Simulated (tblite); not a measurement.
# IPEA1-xTB run of C2H5OSb (SMILES C[CH]1[O][SbH]1)

What is the vertical ionisation energy of C2H5OSb at IPEA1-xTB? 

The calculation is run with tblite 0.8.0.

21 further runs of the same task are left out: 21 set aside as unsound or not needed.

### Step 1. The structure to begin with

C2H5OSb has 9 atoms, charge 0, and is taken as a singlet. As SMILES, `C[CH]1[O][SbH]1`. The shape comes from GFN2-xTB, which is rough for such elements, and wasn't checked as a minimum.

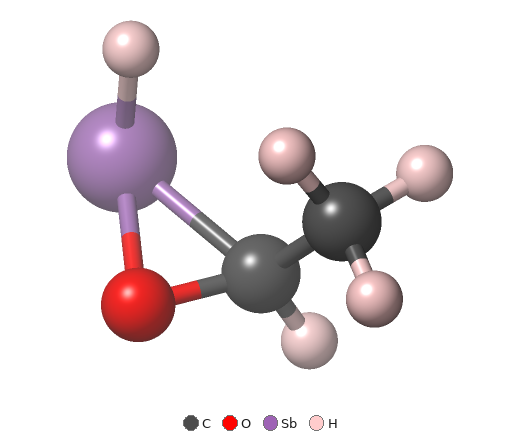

The structure, seen from a chosen angle (carbon dark grey, oxygen red, antimony purple, hydrogen pink).

### Step 2. Energy and forces at IPEA1-xTB

The input, job.py:

```python
import json
import numpy as np
from tblite.interface import Calculator

symbols = ["C", "C", "O", "Sb", "H", "H", "H", "H", "H"]
numbers = np.array([6, 6, 8, 51, 1, 1, 1, 1, 1])
positions = np.array([  # bohr
    [0.530748, 1.468128, -1.148273],
    [-0.461263, -1.134951, -0.663294],
    [1.073875, -2.823553, 0.534018],
    [-1.751587, -2.243540, 3.022957],
    [1.789476, 1.438365, -2.779712],
    [-1.017429, 2.765803, -1.539598],
    [1.597971, 2.126490, 0.479650],
    [-1.552070, -1.932661, -2.215950],
    [-0.209703, 0.335918, 4.310201],
])

calc = Calculator("IPEA1-xTB", numbers, positions, charge=0, uhf=0)
calc.set("verbosity", 0)
calc.set("accuracy", 0.1)
calc.add("spin-polarization", 1.0)
wfn = calc.singlepoint()

print(f"total energy: {wfn.get('energy') * 627.5095:.8f} kcal/mol")
eps = np.atleast_2d(wfn.get("orbital-energies")) * 27.211386
occ = np.atleast_2d(wfn.get("orbital-occupations"))
filled = occ.sum(axis=0) if eps.shape[0] == 1 else occ[0]
homo = np.nonzero(filled > 0.5)[0].max()
print("  MO   occupation   energy/eV")
for i in range(max(0, homo - 4), min(eps.shape[1], homo + 5)):
    print(f"{i + 1:4d} {filled[i]:10.4f} {eps[0, i]:12.4f}")
mu = wfn.get("dipole") * 2.541746
print(f"dipole: {np.linalg.norm(mu):.4f} D, components " + " ".join(f"{c:.4f}" for c in mu))
q = wfn.get("charges")
g = wfn.get("gradient")
print("atom     charge      dE/dx        dE/dy        dE/dz   (Eh/bohr)")
for i, s in enumerate(symbols):
    print(f"{s:<2}{i + 1:<3} {q[i]:9.4f} {g[i, 0]:12.7f} {g[i, 1]:12.7f} {g[i, 2]:12.7f}")
print(f"gradient norm {np.linalg.norm(g):.6f} Eh/bohr")
out = {k: np.asarray(wfn.get(k)).tolist() for k in ("energy", "gradient", "charges", "dipole", "orbital-energies", "orbital-occupations")}
out.update(symbols=symbols, positions=(positions * 0.529177210903).tolist())
json.dump(out, open("results.json", "w"))
```

Run with:

```bash
$ python job.py
```

What it wrote:

```text
total energy: -9308.80015504 kcal/mol
  MO   occupation   energy/eV
   8     1.0000     -14.0555
   9     1.0000     -13.9388
  10     1.0000     -12.6377
  11     1.0000     -11.7517
  12     1.0000     -10.6416
  13     0.0000      -6.3962
  14     0.0000      -6.1519
  15     0.0000      -5.3588
  16     0.0000      -4.4275
dipole: 2.9671 D, components -2.0189 1.8476 -1.1465
atom     charge      dE/dx        dE/dy        dE/dz   (Eh/bohr)
C 1     -0.0680    0.0009872    0.0068680   -0.0058993
C 2      0.0469   -0.0101904    0.0106883    0.0080644
O 3     -0.3063   -0.0052715   -0.0088369    0.0216711
Sb4      0.2794    0.0016917   -0.0263643   -0.0258974
H 5      0.0281    0.0002810    0.0010854    0.0005568
H 6      0.0229    0.0001578    0.0009526   -0.0013503
H 7      0.0233    0.0009186   -0.0010868   -0.0001891
H 8      0.0269   -0.0020203   -0.0031132   -0.0048870
H 9     -0.0533    0.0134459    0.0198068    0.0079309
gradient norm 0.054683 Eh/bohr
```

It took 0.37 s on 1 thread of Intel Xeon at 2.50GHz (Skylake/Cascade Lake), shared host.

### Step 3. The doublet cation, same level

The input, input.xyz:

```xyz
9
start geometry
C      0.280860     0.776900    -0.607640
C     -0.244090    -0.600590    -0.351000
O      0.568270    -1.494160     0.282590
Sb    -0.926900    -1.187230     1.599680
H      0.946950     0.761150    -1.470960
H     -0.538400     1.463600    -0.814720
H      0.845610     1.125290     0.253820
H     -0.821320    -1.022720    -1.172630
H     -0.110970     0.177760     2.280860
```

The input, run.py:

```python
import json
import numpy as np
from tblite.interface import Calculator
from tblite.interface import symbols_to_numbers

symbols = list(map(str, np.loadtxt("input.xyz", skiprows=2, usecols=0, dtype=str, ndmin=1)))
numbers = np.array(symbols_to_numbers(symbols))
positions = np.loadtxt("input.xyz", skiprows=2, usecols=(1, 2, 3), ndmin=2) / 0.5291772

calculator = Calculator("IPEA1-xTB", numbers, positions, charge=1, uhf=1)
calculator.set("accuracy", 0.1)
calculator.add("spin-polarization", 1.0)
wfn = calculator.singlepoint()

print(f"E(total): {wfn.get('energy'):.8f} Eh")
eps = np.atleast_2d(wfn.get("orbital-energies")) * 27.211386
occ = np.atleast_2d(wfn.get("orbital-occupations"))
filled = occ.sum(axis=0) if eps.shape[0] == 1 else occ[0]
homo = np.nonzero(filled > 0.5)[0].max()
print("  MO   occupation   energy/eV")
for i in range(max(0, homo - 4), min(eps.shape[1], homo + 5)):
    print(f"{i + 1:4d} {filled[i]:10.4f} {eps[0, i]:12.4f}")
mu = wfn.get("dipole") * 2.541746
print(f"Dipole moment: {np.linalg.norm(mu):.4f} D, components " + " ".join(f"{c:.4f}" for c in mu))
q = wfn.get("charges")
g = wfn.get("gradient")
print("atom     charge      dE/dx        dE/dy        dE/dz   (Eh/bohr)")
for i, s in enumerate(symbols):
    print(f"{s:<2}{i + 1:<3} {q[i]:9.4f} {g[i, 0]:12.7f} {g[i, 1]:12.7f} {g[i, 2]:12.7f}")
print(f"gradient norm {np.linalg.norm(g):.6f} Eh/bohr")
out = {k: np.asarray(wfn.get(k)).tolist() for k in ("energy", "gradient", "charges", "dipole", "orbital-energies", "orbital-occupations")}
out.update(symbols=symbols, positions=(positions * 0.529177210903).tolist())
json.dump(out, open("results.json", "w"))
```

Run with:

```bash
$ python run.py
```

What it wrote:

```text
------------------------------------------------------------
  cycle        total energy    energy error   density error
------------------------------------------------------------
      1     -13.83650986386  -1.3982201E+01   4.2206475E-01
      2     -13.73246904955   1.0404081E-01   3.1366882E-01
      3     -14.21058622636  -4.7811718E-01   1.9401880E-01
      4     -14.32334752374  -1.1276130E-01   8.6678265E-02
      5     -14.33207609465  -8.7285709E-03   4.7325171E-02
      6     -14.33394274462  -1.8666500E-03   2.6456996E-02
      7     -14.33756064201  -3.6178974E-03   1.4539844E-02
      8     -14.33820238204  -6.4174003E-04   2.7974274E-03
      9     -14.33819612443   6.2576076E-06   2.3231629E-03
     10     -14.33821189342  -1.5768984E-05   2.9770034E-04
     11     -14.33821154380   3.4961157E-07   4.5605338E-04
     12     -14.33821211622  -5.7241904E-07   4.8258276E-05
     13     -14.33821212186  -5.6360534E-09   8.3959932E-06
     14     -14.33821212206  -1.9628388E-10   3.0196186E-06
     15     -14.33821212209  -3.1093350E-11   1.9381385E-06
------------------------------------------------------------

 total:                                   0.025 sec
E(total): -14.33821212 Eh
  MO   occupation   energy/eV
   8     1.0000     -19.0001
   9     1.0000     -18.6010
  10     1.0000     -18.2019
  11     1.0000     -17.2799
  12     1.0000     -16.6252
  13     0.0000     -12.4063
  14     0.0000     -12.0751
  15     0.0000     -10.6599
  16     0.0000      -9.9172
Dipole moment: 4.2148 D, components -3.6037 -1.0370 1.9243
atom     charge      dE/dx        dE/dy        dE/dz   (Eh/bohr)
C 1     -0.0502    0.0153065    0.0158229   -0.0228871
C 2      0.1245   -0.0751103    0.0134572    0.0490250
O 3     -0.1999    0.0276473   -0.0377375    0.0275402
Sb4      0.6230    0.0084886   -0.0182310   -0.0530359
H 5      0.1244    0.0021001    0.0048729    0.0013588
H 6      0.0920    0.0005960    0.0014374    0.0022186
H 7      0.0799   -0.0022742   -0.0009552    0.0003108
H 8      0.1296    0.0092082   -0.0018676   -0.0116151
H 9      0.0767    0.0140378    0.0232010    0.0070846
gradient norm 0.128262 Eh/bohr
```

Run time: 0.33 s. Hardware: 1 thread of Intel Xeon at 2.50GHz (Skylake/Cascade Lake), shared host.

### Step 4. Outcome

Level: IPEA1-xTB.

| quantity | value |
| --- | --- |
| singlet C2H5OSb: total energy | -14.83452 Eh |
| singlet C2H5OSb: dipole moment | 2.97 D |
| singlet C2H5OSb: HOMO energy | -10.64 eV |
| singlet C2H5OSb: LUMO energy | -6.40 eV |
| singlet C2H5OSb: HOMO–LUMO gap | 4.25 eV |
| singlet C2H5OSb: largest force on an atom | 1.902 eV/Å |
| doublet cation: total energy | -14.33821 Eh |
| doublet cation: HOMO energy (as the program lists it) | -16.63 eV |
| doublet cation: LUMO energy (as the program lists it) | -12.41 eV |
| doublet cation: largest force on an atom | 4.664 eV/Å |
| vertical ionisation energy (to the doublet cation) | 13.505 eV |

The vertical ionisation energy comes to 13.51 eV (311 kcal/mol). The largest force (singlet C2H5OSb) is 1.90 eV/Å: the shape isn't a stationary point for this species at this level. xTB total energies overstate such differences by several eV unless an empirical shift is taken off; none is applied here.
